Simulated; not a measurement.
# Sc2PN: the cell at several levels of theory

Aim: relax an ordered 4-atom cell of Sc2PN on the rocksalt lattice (P4/mmm) with PBE and r2SCAN and see how far the functionals disagree on the cell. This is a trial cell built on a prototype, not taken from a measured structure, and it needn't be the compound's ground state.

Code: an electronic-structure code. PAW datasets, plane waves, zero pressure. Note: simulated data, non-magnetic, for a generated structure that need not be the stable one.

### 1 The cell

This is the cell as the run starts from it, not yet at rest; its lengths are not the crystal's.

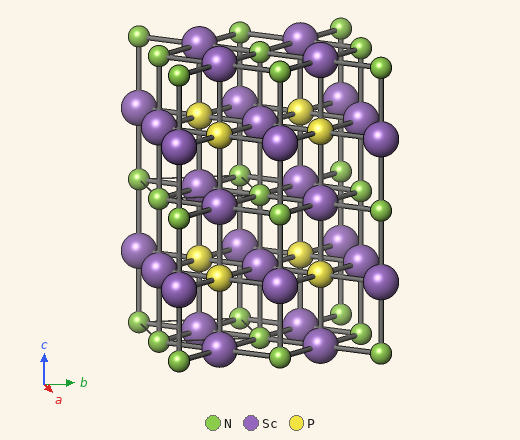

The structure, slightly off an axis: nitrogen green, scandium purple, phosphorus yellow. 2×2×2 cells are drawn.

Structure file:

```cif
data_structure
_symmetry_space_group_name_H-M 'P4/mmm'
_symmetry_Int_Tables_number 123
_cell_length_a 3.7483
_cell_length_b 3.7483
_cell_length_c 5.3009
_cell_angle_alpha 90.000
_cell_angle_beta 90.000
_cell_angle_gamma 90.000
_cell_volume 74.48
loop_
_atom_site_label
_atom_site_type_symbol
_atom_site_symmetry_multiplicity
_atom_site_Wyckoff_symbol
_atom_site_fract_x
_atom_site_fract_y
_atom_site_fract_z
_atom_site_occupancy
N1 N 1 a 0.00000 0.00000 0.00000 1
Sc1 Sc 1 b 0.00000 0.00000 0.50000 1
P1 P 1 d 0.50000 0.50000 0.50000 1
Sc2 Sc 1 c 0.50000 0.50000 0.00000 1
```

### 2 Relaxation with PBE

Contents of input.yaml:

```yaml
crystal:
  lattice:
    - [3.748293144, 0.0, 0.0]
    - [0.0, 3.748293144, 0.0]
    - [0.0, 0.0, 5.300887]
  atoms:
    - { symbol: "N", position: [0.0, 0.0, 0.0] }
    - { symbol: Sc, position: [0.0, 0.0, 0.5] }
    - { symbol: P, position: [0.5, 0.5, 0.5] }
    - { symbol: Sc, position: [0.5, 0.5, 0.0] }
kpoints:
  mp_grid: { grid: [6, 6, 4] }
hamiltonian:
  xc: pbe
scf:
  occupations: { method: fermi_dirac, width: 0.02 }
relax:
  f_tol: 0.005
  cell: {}
output:
  write_density: true
  write_potential: true
  elf: true
  volumetric_format: npy
```

Started as:

```sh
$ dft run input.yaml --threads 2 --pin off --max-ram 2211MiB --backend cpu --events-out ev --progress --plain --runs-dir out
```

Log:

```text
Warning: RAYON_NUM_THREADS=2 ignored (pool sized by the plan → 2); use --threads N
Engine: dft, x86_64-unknown-linux-gnu
Pseudopotentials: kind: paw
Pseudopotential: N, paw, valence charge 5, recommended cutoff 420 eV (normal), N.paw
Pseudopotential: Sc, paw, valence charge 11, recommended cutoff 420 eV (normal), Sc.paw
Pseudopotential: P, paw, valence charge 5, recommended cutoff 420 eV (normal), P.paw
Functional definition: PBE
  parameter kappa = 0.804
  parameter beta = 0.06672455060314922
  exchange = pbe_x(kappa = kappa, mu = beta*pi^2/3)
  correlation = pbe_c(beta = beta)
Crystal: 4 atoms, lattice volume = 74.476 Å³
Basis set: ecut = 420 eV, 1465 PW (Γ), exchange–correlation on 54×54×72 points (8 copies of the dense FFT grid, shifted against one another)
Bands: 20, of which v1, the nominal top of the filled ones, is band 16 counted from 1 (15 counted from 0)
Symmetry: 16 space group operations
Space group: P4/mmm (ITA 123), of the structure as read, at distance tolerance 4.2e-5 Å
k-points: 30 of 144
Non-local potential: N, projectors of the file, l = 0: 2, l = 1: 2, l = 2: 1
Non-local potential: Sc, projectors of the file, l = 0: 3, l = 1: 2, l = 2: 3, l = 3: 1
Non-local potential: P, projectors of the file, l = 0: 2, l = 1: 2, l = 2: 2
PAW form: soft (Blöchl's): semilocal exchange-correlation on the pseudo side does not see the compensation charge
PAW one-centre angular grid: N, 110 points (default); XC on 64 Gauss nodes
PAW one-centre angular grid: Sc, 590 points (default); XC on 64 Gauss nodes
PAW one-centre angular grid: P, 110 points (default); XC on 64 Gauss nodes
Initial density: superposition of atomic densities (neutral atoms: chi_scale 0, normalization atom), corrected by the library's trained network
Initial wavefunctions: pseudopotential atomic-orbital guess
Functional: x = pbe(κ = 0.804, μ = 0.2195149727645171), c = pbe(β = 0.06672455060314922)
SCF iter   1: F=—  HF=-5415.764824 eV  |F-HF|=—  |Δ(HF+E_count)|=         —  Δρ=2.63e-3  dr2=5.62e-3  ethr=1.77e-3  ⟨swp⟩=6.2  Hψ=2811  notcnv=0
preconditioner: auto → none  [insulator: Δε(μ)=0.165 eV  Ē_g=6.212 eV  σ=0.020 eV  W_gap=0.65  n_scr=14 (ndim 8)  ℏωp=17.2 eV  f_vac=0.000  D(μ)=1.03/eV (n_scr^D=2)  ε∞_Penn≈8.7]
SCF iter   2: F=—  HF=-5415.763876 eV  |F-HF|=—  |Δ(HF+E_count)|=   9.48e-4  Δρ=6.93e-4  dr2=2.04e-4  ethr=1.76e-5  ⟨swp⟩=2.5  Hψ=1147  notcnv=0
SCF iter   3: F=—  HF=-5415.763974 eV  |F-HF|=—  |Δ(HF+E_count)|=   9.81e-5  Δρ=3.31e-4  dr2=4.64e-5  ethr=6.39e-7  ⟨swp⟩=2.1  Hψ=783  notcnv=0
SCF iter   4: F=—  HF=-5415.764012 eV  |F-HF|=—  |Δ(HF+E_count)|=   3.77e-5  Δρ=8.12e-5  dr2=5.53e-6  ethr=1.45e-7  ⟨swp⟩=2.0  Hψ=839  notcnv=0
SCF iter   5: F=—  HF=-5415.764011 eV  |F-HF|=—  |Δ(HF+E_count)|=   4.02e-7  Δρ=1.50e-5  dr2=1.20e-7  ethr=1.73e-8  ⟨swp⟩=2.0  Hψ=802  notcnv=0
SCF iter   6: F=-5415.764011 eV  HF=-5415.764011 eV  |F-HF|=6.52e-9  |Δ(HF+E_count)|=   3.66e-8  Δρ=2.65e-6  dr2=8.60e-9  ethr=3.13e-10  ⟨swp⟩=7.8  Hψ=3357  notcnv=0
SCF 1 converged in 6 iterations: F = -5415.764011 eV  dr2 = 8.60e-9
relax step   1: F+E_penalty+E_count = -5415.76401120 eV  Δ(F+E_penalty+E_count) = +0.000e0 eV  max|allowed force component| = 3.327e-28 eV/Å  Δτ_max = 0.0000 Å  P = -16.482 GPa  Ω = 74.476 Å³  (6 SCF iters, dr2 threshold 1.00e-7 eV, accepted)
Crystal: 4 atoms, lattice volume = 64.204 Å³
Basis set: ecut = 420 eV, 1245 PW (Γ), exchange–correlation on 54×54×72 points (8 copies of the dense FFT grid, shifted against one another)
Initial density: handed on by an earlier stage of this run
Initial wavefunctions: those handed on with the density
iter 1 solved again at ethr=1.99e-4 eV; its pass at ethr=3.10e-3 eV (dr2=6.36e-2 eV) is discarded
SCF iter   1: F=—  HF=-5416.538090 eV  |F-HF|=—  |Δ(HF+E_count)|=         —  Δρ=5.78e-3  dr2=6.37e-2  ethr=1.99e-4  ⟨swp⟩=1.8  Hψ=4200  notcnv=0
preconditioner: auto → none  [insulator: Δε(μ)=0.151 eV  Ē_g=6.819 eV  σ=0.020 eV  W_gap=0.75  n_scr=14 (ndim 8)  ℏωp=18.5 eV  f_vac=0.000  D(μ)=0.53/eV (n_scr^D=0)  ε∞_Penn≈8.4]
SCF iter   2: F=—  HF=-5416.523191 eV  |F-HF|=—  |Δ(HF+E_count)|=   1.49e-2  Δρ=1.88e-3  dr2=2.09e-3  ethr=1.99e-4  ⟨swp⟩=3.0  Hψ=1037  notcnv=0
SCF iter   3: F=—  HF=-5416.523374 eV  |F-HF|=—  |Δ(HF+E_count)|=   1.83e-4  Δρ=7.63e-4  dr2=2.48e-4  ethr=6.54e-6  ⟨swp⟩=2.4  Hψ=1066  notcnv=0
SCF iter   4: F=—  HF=-5416.523491 eV  |F-HF|=—  |Δ(HF+E_count)|=   1.17e-4  Δρ=1.42e-4  dr2=1.31e-5  ethr=7.76e-7  ⟨swp⟩=2.2  Hψ=801  notcnv=0
SCF iter   5: F=—  HF=-5416.523496 eV  |F-HF|=—  |Δ(HF+E_count)|=   4.88e-6  Δρ=3.29e-5  dr2=5.43e-7  ethr=4.10e-8  ⟨swp⟩=2.0  Hψ=855  notcnv=0
SCF iter   6: F=-5416.523496 eV  HF=-5416.523496 eV  |F-HF|=4.61e-8  |Δ(HF+E_count)|=   2.90e-8  Δρ=8.87e-6  dr2=6.58e-8  ethr=1.25e-9  ⟨swp⟩=8.5  Hψ=3502  notcnv=0
SCF 2 converged in 6 iterations: F = -5416.523496 eV  dr2 = 6.58e-8
relax step   2: F+E_penalty+E_count = -5416.52349596 eV  Δ(F+E_penalty+E_count) = -7.595e-1 eV  max|allowed force component| = 2.810e-29 eV/Å  Δτ_max = 0.0000 Å  P = -5.366 GPa  Ω = 64.204 Å³  energy of the carried Pulay correction = +9.752e-3 eV  (6 SCF iters, dr2 threshold 4.00e-7 eV, accepted)
Crystal: 4 atoms, lattice volume = 60.168 Å³
Basis set: ecut = 420 eV, 1165 PW (Γ), exchange–correlation on 54×54×72 points (8 copies of the dense FFT grid, shifted against one another)
iter 1 solved again at ethr=4.89e-5 eV; its pass at ethr=3.10e-3 eV (dr2=1.56e-2 eV) is discarded
SCF iter   1: F=—  HF=-5416.579327 eV  |F-HF|=—  |Δ(HF+E_count)|=         —  Δρ=3.29e-3  dr2=1.57e-2  ethr=4.89e-5  ⟨swp⟩=1.8  Hψ=4047  notcnv=0
preconditioner: auto → none  [insulator: Δε(μ)=0.220 eV  Ē_g=7.095 eV  σ=0.020 eV  W_gap=0.76  n_scr=14 (ndim 8)  ℏωp=19.1 eV  f_vac=0.000  D(μ)=0.54/eV (n_scr^D=2)  ε∞_Penn≈8.3]
SCF iter   2: F=—  HF=-5416.575291 eV  |F-HF|=—  |Δ(HF+E_count)|=   4.04e-3  Δρ=9.39e-4  dr2=4.90e-4  ethr=4.89e-5  ⟨swp⟩=2.8  Hψ=957  notcnv=0
SCF iter   3: F=—  HF=-5416.575295 eV  |F-HF|=—  |Δ(HF+E_count)|=   3.77e-6  Δρ=3.53e-4  dr2=4.98e-5  ethr=1.53e-6  ⟨swp⟩=2.6  Hψ=988  notcnv=0
SCF iter   4: F=—  HF=-5416.575310 eV  |F-HF|=—  |Δ(HF+E_count)|=   1.44e-5  Δρ=5.94e-5  dr2=1.68e-6  ethr=1.56e-7  ⟨swp⟩=2.3  Hψ=838  notcnv=0
iter 5 did not close the SCF: its close was put off for the readings that it lacked (scf_convergence_deferred on its scf_iter line)
SCF iter   5: F=-5416.575311 eV  HF=-5416.575311 eV  |F-HF|=3.96e-9  |Δ(HF+E_count)|=   8.88e-7  Δρ=9.87e-6  dr2=3.02e-8  ethr=5.23e-9  ⟨swp⟩=2.0  Hψ=838  notcnv=0
SCF iter   6: F=-5416.575311 eV  HF=-5416.575311 eV  |F-HF|=3.81e-9  |Δ(HF+E_count)|=   1.34e-8  Δρ=2.76e-6  dr2=5.16e-9  ethr=9.43e-11  ⟨swp⟩=6.1  Hψ=3468  notcnv=0
SCF 3 converged in 6 iterations: F = -5416.575311 eV  dr2 = 5.16e-9
relax step   3: F+E_penalty+E_count = -5416.57531054 eV  Δ(F+E_penalty+E_count) = -5.181e-2 eV  max|allowed force component| = 1.445e-29 eV/Å  Δτ_max = 0.0000 Å  P = +2.155 GPa  Ω = 60.168 Å³  energy of the carried Pulay correction = +1.400e-2 eV  (6 SCF iters, dr2 threshold 4.00e-7 eV, accepted)
[... 13 lines left out ...]
relax step   4: F+E_penalty+E_count = -5416.58086670 eV  Δ(F+E_penalty+E_count) = -5.556e-3 eV  max|allowed force component| = 6.617e-29 eV/Å  Δτ_max = 0.0000 Å  P = -0.136 GPa  Ω = 61.259 Å³  energy of the carried Pulay correction = +1.283e-2 eV  (6 SCF iters, dr2 threshold 4.00e-7 eV, accepted)
[... 12 lines left out ...]
relax step   5: F+E_penalty+E_count = -5416.58102419 eV  Δ(F+E_penalty+E_count) = -1.575e-4 eV  max|allowed force component| = 7.124e-30 eV/Å  Δτ_max = 0.0000 Å  P = -0.002 GPa  Ω = 61.191 Å³  energy of the carried Pulay correction = +1.290e-2 eV  (6 SCF iters, dr2 threshold 1.37e-7 eV, accepted)
[... 11 lines left out ...]
relax step   6: F+E_penalty+E_count = -5416.57535320 eV  Δ(F+E_penalty+E_count) = +5.671e-3 eV  max|allowed force component| = 2.687e-30 eV/Å  Δτ_max = 0.0000 Å  P = -0.154 GPa  Ω = 61.191 Å³  stress off target by 1.62e-1 GPa  SCF on the basis re-selected at this cell (its energy is not comparable with the rows above)  (6 SCF iters)
[... 14 lines left out ...]
relax step   7: F+E_penalty+E_count = -5416.57546867 eV  Δ(F+E_penalty+E_count) = -1.155e-4 eV  max|allowed force component| = 2.588e-30 eV/Å  Δτ_max = 0.0000 Å  P = -0.001 GPa  Ω = 61.116 Å³  energy of the carried Pulay correction = +7.874e-5 eV  (6 SCF iters, accepted)
iter 1 solved again at ethr=3.60e-8 eV; its pass at ethr=3.10e-3 eV (dr2=1.15e-5 eV) is discarded
SCF iter   1: F=—  HF=-5416.575500 eV  |F-HF|=—  |Δ(HF+E_count)|=         —  Δρ=5.04e-6  dr2=4.44e-9  ethr=3.60e-8  ⟨swp⟩=4.2  Hψ=4531  notcnv=0
preconditioner: auto → none  [insulator: Δε(μ)=0.254 eV  Ē_g=7.038 eV  σ=0.020 eV  W_gap=0.77  n_scr=14 (ndim 8)  ℏωp=19.0 eV  f_vac=0.000  D(μ)=0.55/eV (n_scr^D=2)  ε∞_Penn≈8.3]
SCF iter   2: F=—  HF=-5416.575400 eV  |F-HF|=—  |Δ(HF+E_count)|=   9.94e-5  Δρ=2.74e-6  dr2=1.72e-9  ethr=1.39e-11  ⟨swp⟩=3.0  Hψ=1365  notcnv=0
SCF iter   3: F=—  HF=-5416.575400 eV  |F-HF|=—  |Δ(HF+E_count)|=   1.27e-9  Δρ=1.73e-6  dr2=3.86e-10  ethr=5.36e-12  ⟨swp⟩=2.0  Hψ=684  notcnv=0
iter 4 did not close the SCF: its close was put off for the readings that it lacked (scf_convergence_deferred on its scf_iter line)
SCF iter   4: F=-5416.575400 eV  HF=-5416.575400 eV  |F-HF|=4.55e-12  |Δ(HF+E_count)|=   1.16e-9  Δρ=1.93e-7  dr2=1.91e-11  ethr=1.21e-12  ⟨swp⟩=2.0  Hψ=872  notcnv=0
iter 5 did not close the SCF: its close was put off for the readings that it lacked (scf_convergence_deferred on its scf_iter line)
SCF iter   5: F=-5416.575400 eV  HF=-5416.575400 eV  |F-HF|=1.82e-12  |Δ(HF+E_count)|=  4.55e-12  Δρ=7.87e-8  dr2=1.69e-12  ethr=1.00e-12  ⟨swp⟩=1.0  Hψ=600  notcnv=0
iter 6 did not close the SCF: its close was put off for the readings that it lacked (scf_convergence_deferred on its scf_iter line)
SCF iter   6: F=-5416.575400 eV  HF=-5416.575400 eV  |F-HF|=1.82e-12  |Δ(HF+E_count)|=    0.00e0  Δρ=4.29e-8  dr2=4.38e-13  ethr=1.00e-12  ⟨swp⟩=1.0  Hψ=600  notcnv=0
iter 7 did not close the SCF: its close was put off for the readings that it lacked (scf_convergence_deferred on its scf_iter line)
SCF iter   7: F=-5416.575400 eV  HF=-5416.575400 eV  |F-HF|=0.00e0  |Δ(HF+E_count)|=  1.82e-12  Δρ=1.97e-8  dr2=8.23e-14  ethr=1.00e-12  ⟨swp⟩=1.0  Hψ=600  notcnv=0
SCF iter   8: F=-5416.575400 eV  HF=-5416.575400 eV  |F-HF|=0.00e0  |Δ(HF+E_count)|=    0.00e0  Δρ=5.77e-9  dr2=7.12e-15  ethr=1.00e-12  ⟨swp⟩=3.8  Hψ=2244  notcnv=0
SCF 8 converged in 8 iterations: F = -5416.575400 eV  dr2 = 7.12e-15
relax step   8: F+E_penalty+E_count = -5416.57540016 eV  Δ(F+E_penalty+E_count) = +6.851e-5 eV  max|allowed force component| = 7.272e-30 eV/Å  Δτ_max = 0.0000 Å  P = -0.002 GPa  Ω = 61.116 Å³  stress off target by 3.22e-3 GPa  SCF on the basis re-selected at this cell (its energy is not comparable with the rows above)  (8 SCF iters)
basis re-selected at this cell: Δ(F+E_penalty+E_count) = +6.851e-5 eV, ΔP = -0.001 GPa vs the last step (what re-selecting the basis moved, of the pressure what is left beyond the Pulay correction that the steps carried, after the strain that the cell walked since its last selection, with what the two solves' SCF thresholds leave and, on support functions, any second-order correction that the steps lacked; it is no measure of the basis error at this ecutwfc). This SCF's stress stands 3.22e-3 GPa from its target on what of the cell is left free (relax.cell.stress_tol is 5.00e-2 GPa) and its largest allowed force component is 7.27e-30 eV/Å (relax.f_tol is 5.00e-3 eV/Å): within both
SCF converged after 8 iterations
Free energy (F): -5416.575400 eV
Harris-Foulkes:  -5416.575400 eV  (|F-HF|=0.00e0)
Internal energy: -5416.574684 eV  (E = F + TS)
E sigma→0 (E₀):  -5416.575042 eV
Entropy (-TS):   -0.000717 eV (-0.179 meV/atom)
Fermi energy:    10.522068 eV
--- Per-component energies (eV) ---
  E_band       = -259.819130
  E_kinetic    = 724.792010
  E_local      = -1736.782800  (includes V_loc(G=0)·N_el)
  E_nonlocal   = 241.731572
  E_hartree    = 583.447796
  E_xc         = -334.100064
  E_vxc        = -400.527505  (∫ρ·V_xc dr)
  E_paw        = -2605.699779  (= ΣΔE_a)
  E_vpaw       = -255.928107  (= ΣTr[D̂ρ^β])
  E_aug_tail   = 0.000109  (compensation charges beyond the density's cutoff)
  E_ewald      = -2289.963528
  E_smearing   = -0.000717  (= −TS)
  E_closure    = -0.000000  (closes the sum)
  Σ components = -5416.575400   (vs F -5416.575400, Δ=0.00e0)
--- Forces (eV/Å), atoms counted from 1 ---
  atom   1  N      0.00000000    -0.00000000     0.00000000
  atom   2  Sc     0.00000000     0.00000000     0.00000000
  atom   3  P      0.00000000     0.00000000     0.00000000
  atom   4  Sc    -0.00000000    -0.00000000     0.00000000
  max |Σ_I F_I| component: 8.78e-30 eV/Å
--- Stress (GPa, compression-positive) ---
       -0.001942      -0.000000      -0.000000
       -0.000000      -0.001942       0.000000
       -0.000000       0.000000      -0.003223
  P = ⅓ Tr σ = -0.0024 GPa (-0.024 kbar)
--- Band table (eV; the first three rows and the last of 30) ---
  k-point 0: bands = ["-38.5306", "-38.0744", "-17.2789", "-17.0491", "-17.0491", "-16.7375", "-16.7375", "-16.6792", "-2.2462", "-0.2229", "7.2252", "9.7763", "9.7763", "9.9384", "10.9705", "11.2377", "11.2377", "12.1249", "12.1249", "12.3108"]
  k-point 1: bands = ["-38.5302", "-38.0747", "-17.2743", "-17.0464", "-17.0464", "-16.7402", "-16.7402", "-16.6928", "-2.0968", "-0.2029", "7.0251", "9.3027", "9.7752", "9.7752", "10.0908", "10.5972", "10.5972", "12.0334", "12.5669", "13.0845"]
  k-point 2: bands = ["-38.5297", "-38.0751", "-17.2695", "-17.0437", "-17.0437", "-16.7429", "-16.7429", "-16.7065", "-1.9308", "-0.1989", "6.9764", "8.2010", "9.8107", "9.8107", "10.2080", "10.2080", "10.2924", "11.7134", "12.6225", "13.8502"]
  k-point 29: bands = ["-38.5129", "-38.0539", "-17.2460", "-17.1397", "-17.1397", "-16.8721", "-16.8721", "-16.6787", "-1.4862", "1.0636", "7.5184", "7.5184", "7.8940", "8.1295", "8.1295", "8.6032", "12.9188", "12.9188", "13.6930", "13.6930"]
--- Relaxed structure (6 steps of the walk, 6 accepted, 2 SCFs on fresh bases) ---
  F+E_penalty+E_count = -5416.57540016 eV   max|allowed force component| = 7.272e-30 eV/Å   (the final SCF, on the basis selected at the relaxed cell)
  cell:  # Å, volume = 61.1160 Å³
    - [3.495971510778968, 1.619294289506262e-33, -1.565673964239432e-33]
    - [2.4664747456055647e-34, 3.495971510778968, 9.458526944643908e-85]
    - [-2.2748598980642214e-33, 6.890860922678616e-85, 5.0005680223132245]
  atoms:
    - { symbol: N, position: [4.4455801825932156e-33, 4.465776531513826e-35, -2.635549485807631e-82] }
    - { symbol: Sc, position: [-4.5907430084996153e-33, 2.5088632199515876e-35, 0.5] }
    - { symbol: P, position: [0.5, 0.5, 0.5] }
    - { symbol: Sc, position: [0.5, 0.5, -2.1382117680737565e-50] }
```

It took 8.3 s on 2 threads of Intel Xeon 6975P-C (Granite Rapids), shared host; peak memory 0.42 GiB.

The path of the relaxation:

| step | energy change (meV/atom) | largest force (eV/Å) | pressure (GPa) | volume (Å³/atom) |
| --- | --- | --- | --- | --- |
| 1 | 0.0 | 0.0000 | -16.48 | 18.619 |
| 2 | -189.9 | 0.0000 | -5.37 | 16.051 |
| 3 | -202.8 | 0.0000 | 2.16 | 15.042 |
| 4 | -204.2 | 0.0000 | -0.14 | 15.315 |
| 5 | -204.3 | 0.0000 | 0.00 | 15.298 |
| 6 | -202.8 | 0.0000 | -0.15 | 15.298 |
| 7 | -202.9 | 0.0000 | 0.00 | 15.279 |
| 8 | -202.8 | 0.0000 | 0.00 | 15.279 |

Step 6 solves the same cell on a plane-wave basis chosen anew, so the energy can jump there without a move.

The table lists every geometry solved, with passes on a fresh basis, whose energies don't compare exactly with the rows above.

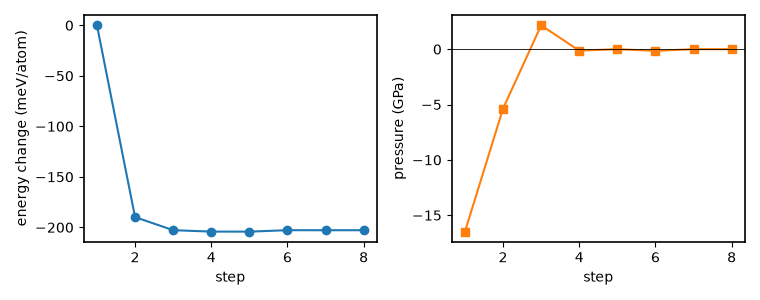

How energy and pressure fell into place.

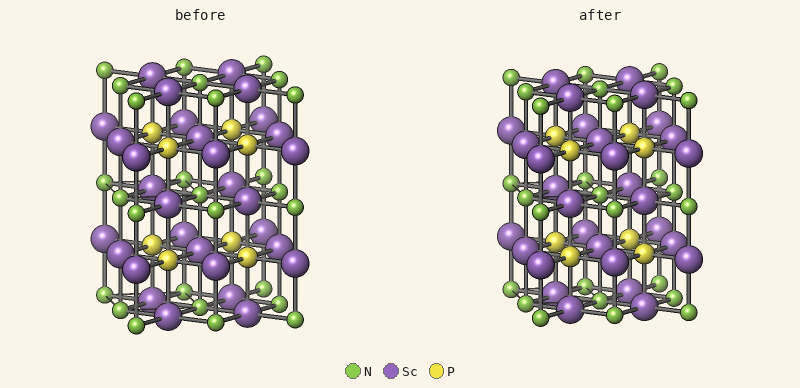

Before and after, at one scale.

|  | before | after | change |
| --- | --- | --- | --- |
| a (Å) | 3.748 | 3.496 | -6.73 % |
| c (Å) | 5.301 | 5.001 | -5.67 % |
| volume (Å³/atom) | 18.619 | 15.279 | -17.94 % |
| shortest distance (Å) | 2.650 | 2.472 | -6.73 % |
| space group | P4/mmm | P4/mmm | same |

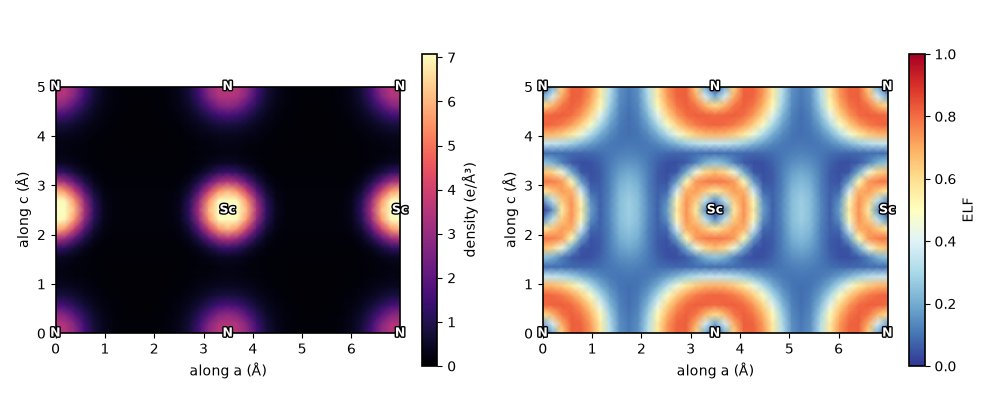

Density (left) and ELF (right) in a lattice plane of the grid's cell (edges 3.50 and 5.00 Å, at 0.000 of the third edge), which holds N and Sc. Only atoms in the plane are labelled. Both are smooth fields of the valence electrons: close to the nuclei they are not physical.

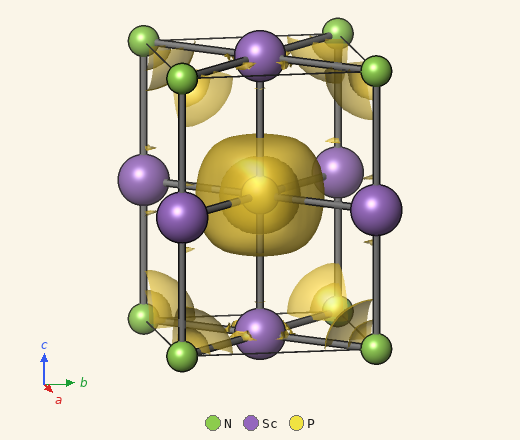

Surface of ELF = 0.77, drawn in one cell.

Maxima of ELF outside the ion cores: 0.83 in the shell around N, 0.7 Å from N; 0.83 in the shell around P, 0.9 Å from P.

(Part 1 of 2 ends here.)
